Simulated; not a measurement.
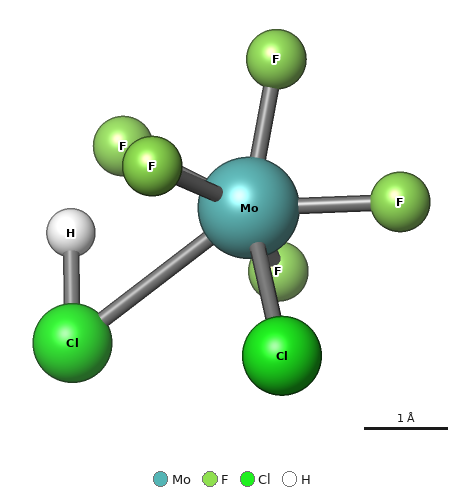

Figure 1. The starting structure (ball-and-stick view, seen at a tilt). Sticks mark near contacts.

# Molecular dynamics of MoHCl2F5 (part 1 of 3)

The run: molecular dynamics of MoHCl2F5. Method and program: RKS B3LYP-D4/def2-SVP.

It belongs to a series of runs on one base structure; here: dynamics from the highest image of the converged band.

Input file
```yaml
crystal:
  periodic: [false, false, false]
  atoms:
    - { symbol: Mo, position_ang: [-0.175315, 0.080863, -0.076624] }
    - { symbol: F, position_ang: [0.506111, 0.732209, 1.769425] }
    - { symbol: F, position_ang: [1.533831, -0.574002, 0.036599] }
    - { symbol: F, position_ang: [-0.121346, 1.890666, -0.299549] }
    - { symbol: Cl, position_ang: [-2.169468, -0.392016, -1.132256] }
    - { symbol: F, position_ang: [-0.577577, -1.408415, 0.914943] }
    - { symbol: F, position_ang: [0.34755, 0.027787, -1.844267] }
    - { symbol: Cl, position_ang: [-2.040054, 1.04324, 1.671353] }
    - { symbol: H, position_ang: [-0.630433, 1.048269, 2.114376] }
basis:
  gaussian: { orbitals: def2-SVP }
hamiltonian:
  xc: b3lyp
  dispersion: d4
md:
  timestep: 0.5
  n_steps: 103
  ensemble: nve
  temperature: 100.0
  initial_velocities: maxwell_boltzmann
  seed: 8959
```

Hardware: 4 threads of Arm Neoverse V1, 24 GiB of memory available, shared host.

Launched with:
```bash
dft run input.yaml --threads 4 --pin off --max-ram 5120MiB --backend cpu --events-out ev --progress --plain --runs-dir out
```

The program's output
```
Engine: dft, aarch64-unknown-linux-gnu
Functional definition: B3LYP
  parameter a0 = 0.2
  parameter ax = 0.72
  parameter ac = 0.81
  exchange = (1 - a0 - ax)*slater_x + ax*b88_x + a0*exact_x
  correlation = (1 - ac)*vwn_rpa_c + ac*lyp_c
1463 factors; integrals over basis functions are off by at most 2.9e-4 eV
mean field evaluation 1: about -40473.4153 eV, gradient 8.9e1 eV
mean field evaluation 2: about -40249.7535 eV, gradient 3.3e2 eV
mean field evaluation 4: about -40487.1134 eV, gradient 3.3e1 eV
mean field evaluation 8: about -40488.9250 eV, gradient 3.9e-1 eV
mean field evaluation 16: about -40489.0251 eV, gradient 4.5e-3 eV
mean field -40489.02513464 eV, -1487.9442292511 hartree, gradient 7.4e-5 eV, S^2 0.000000; 0 other end points of the search recorded, 0 dependent functions left out
the calculation of the forces begins
reference -40489.02546600 eV, -1487.9442414283 hartree; 47, 47 occupied and 95, 95 virtual orbitals, 1463 factors
md step     0: t =     0.00 fs  T =   100.0 K  F+E_penalty+E_count = -40489.52762782 eV  E_kin = 0.090482 eV  conserved = -40489.43714582 eV  (36 SCF iters)
these checks for a lower state are left out or cut short: starts, cluster_reference, orbital_swaps, neighbouring_geometries, increment
1463 factors; integrals over basis functions are off by at most 2.9e-4 eV
mean field -40489.02486294 eV, -1487.9442192662 hartree, gradient 1.8e-5 eV, S^2 0.000000; 0 other end points of the search recorded, 0 dependent functions left out
the calculation of the forces begins
reference -40489.02519427 eV, -1487.9442314425 hartree; 47, 47 occupied and 95, 95 virtual orbitals, 1463 factors
md step     1: t =     0.50 fs  T =    99.7 K  F+E_penalty+E_count = -40489.52737212 eV  E_kin = 0.090229 eV  conserved = -40489.43714346 eV  (31 SCF iters, 3 dispersion substeps)
[... from here on the SCF iterations and repeated set-up lines of each step are left out, up to the last step ...]
md step     2: t =     1.00 fs  T =    98.8 K  F+E_penalty+E_count = -40489.52656817 eV  E_kin = 0.089430 eV  conserved = -40489.43713832 eV  (31 SCF iters, 3 dispersion substeps)
md step     3: t =     1.50 fs  T =    97.4 K  F+E_penalty+E_count = -40489.52529328 eV  E_kin = 0.088163 eV  conserved = -40489.43713073 eV  (31 SCF iters, 3 dispersion substeps)
md step     4: t =     2.00 fs  T =    95.6 K  F+E_penalty+E_count = -40489.52366425 eV  E_kin = 0.086543 eV  conserved = -40489.43712112 eV  (31 SCF iters, 3 dispersion substeps)
md step     5: t =     2.50 fs  T =    93.6 K  F+E_penalty+E_count = -40489.52183029 eV  E_kin = 0.084720 eV  conserved = -40489.43711007 eV  (31 SCF iters, 3 dispersion substeps)
md step     6: t =     3.00 fs  T =    91.6 K  F+E_penalty+E_count = -40489.51996339 eV  E_kin = 0.082865 eV  conserved = -40489.43709836 eV  (31 SCF iters, 3 dispersion substeps)
md step     7: t =     3.50 fs  T =    89.7 K  F+E_penalty+E_count = -40489.51824613 eV  E_kin = 0.081159 eV  conserved = -40489.43708684 eV  (31 SCF iters, 3 dispersion substeps)
md step     8: t =     4.00 fs  T =    88.2 K  F+E_penalty+E_count = -40489.51685829 eV  E_kin = 0.079782 eV  conserved = -40489.43707644 eV  (31 SCF iters, 3 dispersion substeps)
md step     9: t =     4.50 fs  T =    87.2 K  F+E_penalty+E_count = -40489.51596272 eV  E_kin = 0.078895 eV  conserved = -40489.43706818 eV  (31 SCF iters, 3 dispersion substeps)
md step    10: t =     5.00 fs  T =    86.9 K  F+E_penalty+E_count = -40489.51569051 eV  E_kin = 0.078628 eV  conserved = -40489.43706274 eV  (30 SCF iters, 3 dispersion substeps)
md step    11: t =     5.50 fs  T =    87.4 K  F+E_penalty+E_count = -40489.51612806 eV  E_kin = 0.079067 eV  conserved = -40489.43706103 eV  (31 SCF iters, 3 dispersion substeps)
md step    12: t =     6.00 fs  T =    88.7 K  F+E_penalty+E_count = -40489.51730452 eV  E_kin = 0.080241 eV  conserved = -40489.43706399 eV  (31 SCF iters, 3 dispersion substeps)
md step    13: t =     6.50 fs  T =    90.7 K  F+E_penalty+E_count = -40489.51918091 eV  E_kin = 0.082109 eV  conserved = -40489.43707176 eV  (32 SCF iters, 3 dispersion substeps)
md step    14: t =     7.00 fs  T =    93.5 K  F+E_penalty+E_count = -40489.52164483 eV  E_kin = 0.084560 eV  conserved = -40489.43708511 eV  (32 SCF iters, 3 dispersion substeps)
md step    15: t =     7.50 fs  T =    96.6 K  F+E_penalty+E_count = -40489.52450633 eV  E_kin = 0.087403 eV  conserved = -40489.43710315 eV  (39 SCF iters, 3 dispersion substeps)
md step    16: t =     8.00 fs  T =    99.9 K  F+E_penalty+E_count = -40489.52750535 eV  E_kin = 0.090380 eV  conserved = -40489.43712537 eV  (39 SCF iters, 3 dispersion substeps)
md step    17: t =     8.50 fs  T =   103.0 K  F+E_penalty+E_count = -40489.53032599 eV  E_kin = 0.093176 eV  conserved = -40489.43715000 eV  (39 SCF iters, 3 dispersion substeps)
md step    18: t =     9.00 fs  T =   105.5 K  F+E_penalty+E_count = -40489.53262594 eV  E_kin = 0.095452 eV  conserved = -40489.43717424 eV  (38 SCF iters, 3 dispersion substeps)
md step    19: t =     9.50 fs  T =   107.1 K  F+E_penalty+E_count = -40489.53408160 eV  E_kin = 0.096887 eV  conserved = -40489.43719412 eV  (38 SCF iters, 3 dispersion substeps)
md step    20: t =    10.00 fs  T =   107.5 K  F+E_penalty+E_count = -40489.53444938 eV  E_kin = 0.097244 eV  conserved = -40489.43720489 eV  (38 SCF iters, 3 dispersion substeps)
md step    21: t =    10.50 fs  T =   106.6 K  F+E_penalty+E_count = -40489.53363679 eV  E_kin = 0.096435 eV  conserved = -40489.43720185 eV  (36 SCF iters, 3 dispersion substeps)
md step    22: t =    11.00 fs  T =   104.5 K  F+E_penalty+E_count = -40489.53176972 eV  E_kin = 0.094588 eV  conserved = -40489.43718195 eV  (38 SCF iters, 3 dispersion substeps)
md step    23: t =    11.50 fs  T =   101.8 K  F+E_penalty+E_count = -40489.52923277 eV  E_kin = 0.092087 eV  conserved = -40489.43714571 eV  (38 SCF iters, 3 dispersion substeps)
md step    24: t =    12.00 fs  T =    99.0 K  F+E_penalty+E_count = -40489.52665517 eV  E_kin = 0.089557 eV  conserved = -40489.43709807 eV  (38 SCF iters, 3 dispersion substeps)
md step    25: t =    12.50 fs  T =    97.0 K  F+E_penalty+E_count = -40489.52482459 eV  E_kin = 0.087775 eV  conserved = -40489.43704924 eV  (30 SCF iters, 3 dispersion substeps)
md step    26: t =    13.00 fs  T =    96.7 K  F+E_penalty+E_count = -40489.52452788 eV  E_kin = 0.087516 eV  conserved = -40489.43701210 eV  (31 SCF iters, 3 dispersion substeps)
md step    27: t =    13.50 fs  T =    98.8 K  F+E_penalty+E_count = -40489.52635412 eV  E_kin = 0.089356 eV  conserved = -40489.43699849 eV  (31 SCF iters, 3 dispersion substeps)
md step    28: t =    14.00 fs  T =   103.3 K  F+E_penalty+E_count = -40489.53051862 eV  E_kin = 0.093505 eV  conserved = -40489.43701388 eV  (29 SCF iters, 3 dispersion substeps)
md step    29: t =    14.50 fs  T =   110.2 K  F+E_penalty+E_count = -40489.53677704 eV  E_kin = 0.099721 eV  conserved = -40489.43705619 eV  (31 SCF iters, 3 dispersion substeps)
md step    30: t =    15.00 fs  T =   118.6 K  F+E_penalty+E_count = -40489.54446342 eV  E_kin = 0.107348 eV  conserved = -40489.43711525 eV  (31 SCF iters, 3 dispersion substeps)
md step    31: t =    15.50 fs  T =   127.6 K  F+E_penalty+E_count = -40489.55264783 eV  E_kin = 0.115471 eV  conserved = -40489.43717666 eV  (31 SCF iters, 3 dispersion substeps)
md step    32: t =    16.00 fs  T =   136.1 K  F+E_penalty+E_count = -40489.56035886 eV  E_kin = 0.123132 eV  conserved = -40489.43722649 eV  (32 SCF iters, 3 dispersion substeps)
md step    33: t =    16.50 fs  T =   143.2 K  F+E_penalty+E_count = -40489.56680077 eV  E_kin = 0.129546 eV  conserved = -40489.43725489 eV  (39 SCF iters, 3 dispersion substeps)
md step    34: t =    17.00 fs  T =   148.4 K  F+E_penalty+E_count = -40489.57150805 eV  E_kin = 0.134250 eV  conserved = -40489.43725840 eV  (39 SCF iters, 3 dispersion substeps)
md step    35: t =    17.50 fs  T =   151.6 K  F+E_penalty+E_count = -40489.57440824 eV  E_kin = 0.137170 eV  conserved = -40489.43723847 eV  (39 SCF iters, 3 dispersion substeps)
md step    36: t =    18.00 fs  T =   153.2 K  F+E_penalty+E_count = -40489.57580120 eV  E_kin = 0.138601 eV  conserved = -40489.43720053 eV  (39 SCF iters, 3 dispersion substeps)
md step    37: t =    18.50 fs  T =   153.8 K  F+E_penalty+E_count = -40489.57627619 eV  E_kin = 0.139124 eV  conserved = -40489.43715198 eV  (31 SCF iters, 3 dispersion substeps)
md step    38: t =    19.00 fs  T =   154.2 K  F+E_penalty+E_count = -40489.57659622 eV  E_kin = 0.139496 eV  conserved = -40489.43710062 eV  (31 SCF iters, 3 dispersion substeps)
md step    39: t =    19.50 fs  T =   155.3 K  F+E_penalty+E_count = -40489.57757329 eV  E_kin = 0.140520 eV  conserved = -40489.43705379 eV  (31 SCF iters, 3 dispersion substeps)
md step    40: t =    20.00 fs  T =   158.0 K  F+E_penalty+E_count = -40489.57994946 eV  E_kin = 0.142931 eV  conserved = -40489.43701810 eV  (31 SCF iters, 3 dispersion substeps)
md step    41: t =    20.50 fs  T =   162.8 K  F+E_penalty+E_count = -40489.58429098 eV  E_kin = 0.147292 eV  conserved = -40489.43699929 eV  (31 SCF iters, 3 dispersion substeps)
md step    42: t =    21.00 fs  T =   170.1 K  F+E_penalty+E_count = -40489.59089893 eV  E_kin = 0.153898 eV  conserved = -40489.43700132 eV  (31 SCF iters, 3 dispersion substeps)
md step    43: t =    21.50 fs  T =   179.8 K  F+E_penalty+E_count = -40489.59974308 eV  E_kin = 0.162716 eV  conserved = -40489.43702712 eV  (36 SCF iters, 3 dispersion substeps)
md step    44: t =    22.00 fs  T =   191.6 K  F+E_penalty+E_count = -40489.61042350 eV  E_kin = 0.173347 eV  conserved = -40489.43707683 eV  (38 SCF iters, 3 dispersion substeps)
md step    45: t =    22.50 fs  T =   204.5 K  F+E_penalty+E_count = -40489.62217735 eV  E_kin = 0.185031 eV  conserved = -40489.43714654 eV  (39 SCF iters, 3 dispersion substeps)
md step    46: t =    23.00 fs  T =   217.4 K  F+E_penalty+E_count = -40489.63395034 eV  E_kin = 0.196724 eV  conserved = -40489.43722663 eV  (38 SCF iters, 5 dispersion substeps)
md step    47: t =    23.50 fs  T =   229.1 K  F+E_penalty+E_count = -40489.64455425 eV  E_kin = 0.207252 eV  conserved = -40489.43730178 eV  (38 SCF iters, 5 dispersion substeps)
md step    48: t =    24.00 fs  T =   238.2 K  F+E_penalty+E_count = -40489.65291507 eV  E_kin = 0.215564 eV  conserved = -40489.43735104 eV  (38 SCF iters, 5 dispersion substeps)
md step    49: t =    24.50 fs  T =   244.3 K  F+E_penalty+E_count = -40489.65839032 eV  E_kin = 0.221036 eV  conserved = -40489.43735424 eV  (38 SCF iters, 5 dispersion substeps)
md step    50: t =    25.00 fs  T =   247.3 K  F+E_penalty+E_count = -40489.66107022 eV  E_kin = 0.223771 eV  conserved = -40489.43729911 eV  (39 SCF iters, 5 dispersion substeps)
md step    51: t =    25.50 fs  T =   248.4 K  F+E_penalty+E_count = -40489.66193606 eV  E_kin = 0.224743 eV  conserved = -40489.43719269 eV  (38 SCF iters, 5 dispersion substeps)
md step    52: t =    26.00 fs  T =   249.4 K  F+E_penalty+E_count = -40489.66272894 eV  E_kin = 0.225664 eV  conserved = -40489.43706516 eV  (38 SCF iters, 5 dispersion substeps)
md step    53: t =    26.50 fs  T =   252.5 K  F+E_penalty+E_count = -40489.66547257 eV  E_kin = 0.228510 eV  conserved = -40489.43696291 eV  (39 SCF iters, 5 dispersion substeps)
md step    54: t =    27.00 fs  T =   259.5 K  F+E_penalty+E_count = -40489.67176398 eV  E_kin = 0.234835 eV  conserved = -40489.43692942 eV  (38 SCF iters, 5 dispersion substeps)
md step    55: t =    27.50 fs  T =   270.9 K  F+E_penalty+E_count = -40489.68212150 eV  E_kin = 0.245139 eV  conserved = -40489.43698280 eV  (39 SCF iters, 5 dispersion substeps)
md step    56: t =    28.00 fs  T =   285.8 K  F+E_penalty+E_count = -40489.69571813 eV  E_kin = 0.258613 eV  conserved = -40489.43710541 eV  (39 SCF iters, 5 dispersion substeps)
md step    57: t =    28.50 fs  T =   302.2 K  F+E_penalty+E_count = -40489.71065383 eV  E_kin = 0.273401 eV  conserved = -40489.43725235 eV  (39 SCF iters, 5 dispersion substeps)
md step    58: t =    29.00 fs  T =   317.5 K  F+E_penalty+E_count = -40489.72463872 eV  E_kin = 0.287265 eV  conserved = -40489.43737357 eV  (39 SCF iters, 5 dispersion substeps)
md step    59: t =    29.50 fs  T =   329.7 K  F+E_penalty+E_count = -40489.73576242 eV  E_kin = 0.298328 eV  conserved = -40489.43743466 eV  (39 SCF iters, 5 dispersion substeps)
md step    60: t =    30.00 fs  T =   337.8 K  F+E_penalty+E_count = -40489.74303532 eV  E_kin = 0.305609 eV  conserved = -40489.43742599 eV  (38 SCF iters, 5 dispersion substeps)
md step    61: t =    30.50 fs  T =   341.7 K  F+E_penalty+E_count = -40489.74655566 eV  E_kin = 0.309196 eV  conserved = -40489.43735953 eV  (38 SCF iters, 5 dispersion substeps)
md step    62: t =    31.00 fs  T =   342.7 K  F+E_penalty+E_count = -40489.74733984 eV  E_kin = 0.310080 eV  conserved = -40489.43725945 eV  (37 SCF iters, 5 dispersion substeps)
md step    63: t =    31.50 fs  T =   342.4 K  F+E_penalty+E_count = -40489.74696223 eV  E_kin = 0.309802 eV  conserved = -40489.43716050 eV  (39 SCF iters, 5 dispersion substeps)
md step    64: t =    32.00 fs  T =   342.6 K  F+E_penalty+E_count = -40489.74710132 eV  E_kin = 0.310031 eV  conserved = -40489.43706991 eV  (39 SCF iters, 5 dispersion substeps)
md step    65: t =    32.50 fs  T =   345.0 K  F+E_penalty+E_count = -40489.74921252 eV  E_kin = 0.312200 eV  conserved = -40489.43701286 eV  (39 SCF iters, 5 dispersion substeps)
md step    66: t =    33.00 fs  T =   350.6 K  F+E_penalty+E_count = -40489.75421568 eV  E_kin = 0.317216 eV  conserved = -40489.43699950 eV  (38 SCF iters, 5 dispersion substeps)
md step    67: t =    33.50 fs  T =   359.5 K  F+E_penalty+E_count = -40489.76233397 eV  E_kin = 0.325301 eV  conserved = -40489.43703309 eV  (39 SCF iters, 5 dispersion substeps)
md step    68: t =    34.00 fs  T =   371.3 K  F+E_penalty+E_count = -40489.77304062 eV  E_kin = 0.335931 eV  conserved = -40489.43710960 eV  (38 SCF iters, 5 dispersion substeps)
md step    69: t =    34.50 fs  T =   384.5 K  F+E_penalty+E_count = -40489.78512836 eV  E_kin = 0.347911 eV  conserved = -40489.43721695 eV  (39 SCF iters, 5 dispersion substeps)
md step    70: t =    35.00 fs  T =   397.4 K  F+E_penalty+E_count = -40489.79691267 eV  E_kin = 0.359579 eV  conserved = -40489.43733373 eV  (38 SCF iters, 5 dispersion substeps)
md step    71: t =    35.50 fs  T =   408.0 K  F+E_penalty+E_count = -40489.80657523 eV  E_kin = 0.369145 eV  conserved = -40489.43743063 eV  (38 SCF iters, 5 dispersion substeps)
md step    72: t =    36.00 fs  T =   414.6 K  F+E_penalty+E_count = -40489.81262294 eV  E_kin = 0.375146 eV  conserved = -40489.43747725 eV  (38 SCF iters, 5 dispersion substeps)
md step    73: t =    36.50 fs  T =   416.6 K  F+E_penalty+E_count = -40489.81437057 eV  E_kin = 0.376921 eV  conserved = -40489.43744911 eV  (38 SCF iters, 5 dispersion substeps)
md step    74: t =    37.00 fs  T =   414.4 K  F+E_penalty+E_count = -40489.81229811 eV  E_kin = 0.374955 eV  conserved = -40489.43734309 eV  (39 SCF iters, 5 dispersion substeps)
md step    75: t =    37.50 fs  T =   409.9 K  F+E_penalty+E_count = -40489.80807418 eV  E_kin = 0.370887 eV  conserved = -40489.43718720 eV  (38 SCF iters, 5 dispersion substeps)
md step    76: t =    38.00 fs  T =   405.7 K  F+E_penalty+E_count = -40489.80411019 eV  E_kin = 0.367074 eV  conserved = -40489.43703664 eV  (39 SCF iters, 5 dispersion substeps)
md step    77: t =    38.50 fs  T =   404.2 K  F+E_penalty+E_count = -40489.80271191 eV  E_kin = 0.365759 eV  conserved = -40489.43695277 eV  (39 SCF iters, 5 dispersion substeps)
md step    78: t =    39.00 fs  T =   406.9 K  F+E_penalty+E_count = -40489.80515524 eV  E_kin = 0.368183 eV  conserved = -40489.43697205 eV  (39 SCF iters, 5 dispersion substeps)
md step    79: t =    39.50 fs  T =   413.4 K  F+E_penalty+E_count = -40489.81114325 eV  E_kin = 0.374057 eV  conserved = -40489.43708581 eV  (39 SCF iters, 5 dispersion substeps)
md step    80: t =    40.00 fs  T =   421.8 K  F+E_penalty+E_count = -40489.81894063 eV  E_kin = 0.381696 eV  conserved = -40489.43724464 eV  (39 SCF iters, 5 dispersion substeps)
md step    81: t =    40.50 fs  T =   429.6 K  F+E_penalty+E_count = -40489.82611325 eV  E_kin = 0.388728 eV  conserved = -40489.43738566 eV  (39 SCF iters, 5 dispersion substeps)
md step    82: t =    41.00 fs  T =   434.4 K  F+E_penalty+E_count = -40489.83047997 eV  E_kin = 0.393018 eV  conserved = -40489.43746221 eV  (36 SCF iters, 5 dispersion substeps)
md step    83: t =    41.50 fs  T =   434.8 K  F+E_penalty+E_count = -40489.83083893 eV  E_kin = 0.393381 eV  conserved = -40489.43745788 eV  (39 SCF iters, 5 dispersion substeps)
md step    84: t =    42.00 fs  T =   430.9 K  F+E_penalty+E_count = -40489.82723702 eV  E_kin = 0.389852 eV  conserved = -40489.43738508 eV  (39 SCF iters, 5 dispersion substeps)
md step    85: t =    42.50 fs  T =   423.9 K  F+E_penalty+E_count = -40489.82080126 eV  E_kin = 0.383529 eV  conserved = -40489.43727192 eV  (39 SCF iters, 5 dispersion substeps)
md step    86: t =    43.00 fs  T =   415.7 K  F+E_penalty+E_count = -40489.81331090 eV  E_kin = 0.376161 eV  conserved = -40489.43715029 eV  (39 SCF iters, 5 dispersion substeps)
md step    87: t =    43.50 fs  T =   408.5 K  F+E_penalty+E_count = -40489.80669938 eV  E_kin = 0.369652 eV  conserved = -40489.43704713 eV  (39 SCF iters, 5 dispersion substeps)
md step    88: t =    44.00 fs  T =   404.1 K  F+E_penalty+E_count = -40489.80261976 eV  E_kin = 0.365639 eV  conserved = -40489.43698088 eV  (31 SCF iters, 5 dispersion substeps)
md step    89: t =    44.50 fs  T =   403.6 K  F+E_penalty+E_count = -40489.80213457 eV  E_kin = 0.365172 eV  conserved = -40489.43696237 eV  (30 SCF iters, 5 dispersion substeps)
md step    90: t =    45.00 fs  T =   407.3 K  F+E_penalty+E_count = -40489.80553907 eV  E_kin = 0.368545 eV  conserved = -40489.43699429 eV  (31 SCF iters, 5 dispersion substeps)
md step    91: t =    45.50 fs  T =   414.7 K  F+E_penalty+E_count = -40489.81231603 eV  E_kin = 0.375245 eV  conserved = -40489.43707112 eV  (39 SCF iters, 5 dispersion substeps)
md step    92: t =    46.00 fs  T =   424.4 K  F+E_penalty+E_count = -40489.82122187 eV  E_kin = 0.384041 eV  conserved = -40489.43718130 eV  (39 SCF iters, 5 dispersion substeps)
md step    93: t =    46.50 fs  T =   434.6 K  F+E_penalty+E_count = -40489.83049974 eV  E_kin = 0.393197 eV  conserved = -40489.43730230 eV  (39 SCF iters, 5 dispersion substeps)
md step    94: t =    47.00 fs  T =   443.0 K  F+E_penalty+E_count = -40489.83823798 eV  E_kin = 0.400833 eV  conserved = -40489.43740497 eV  (39 SCF iters, 5 dispersion substeps)
md step    95: t =    47.50 fs  T =   448.0 K  F+E_penalty+E_count = -40489.84283867 eV  E_kin = 0.405382 eV  conserved = -40489.43745695 eV  (39 SCF iters, 5 dispersion substeps)
md step    96: t =    48.00 fs  T =   448.8 K  F+E_penalty+E_count = -40489.84352159 eV  E_kin = 0.406089 eV  conserved = -40489.43743289 eV  (39 SCF iters, 5 dispersion substeps)
md step    97: t =    48.50 fs  T =   445.8 K  F+E_penalty+E_count = -40489.84070409 eV  E_kin = 0.403376 eV  conserved = -40489.43732810 eV  (39 SCF iters, 5 dispersion substeps)
md step    98: t =    49.00 fs  T =   440.8 K  F+E_penalty+E_count = -40489.83605085 eV  E_kin = 0.398882 eV  conserved = -40489.43716845 eV  (38 SCF iters, 5 dispersion substeps)
md step    99: t =    49.50 fs  T =   436.6 K  F+E_penalty+E_count = -40489.83204613 eV  E_kin = 0.395036 eV  conserved = -40489.43701013 eV  (39 SCF iters, 5 dispersion substeps)
md step   100: t =    50.00 fs  T =   435.7 K  F+E_penalty+E_count = -40489.83113022 eV  E_kin = 0.394213 eV  conserved = -40489.43691718 eV  (30 SCF iters, 5 dispersion substeps)
md step   101: t =    50.50 fs  T =   439.6 K  F+E_penalty+E_count = -40489.83472726 eV  E_kin = 0.397797 eV  conserved = -40489.43693029 eV  (30 SCF iters, 5 dispersion substeps)
```

Run time: the B3LYP-D4/def2-SVP dynamics run behind this (9 atoms in its input) needed 6.8 min (wall time) on 4 threads of Arm Neoverse V1. The machine was shared, and the program was a development build.
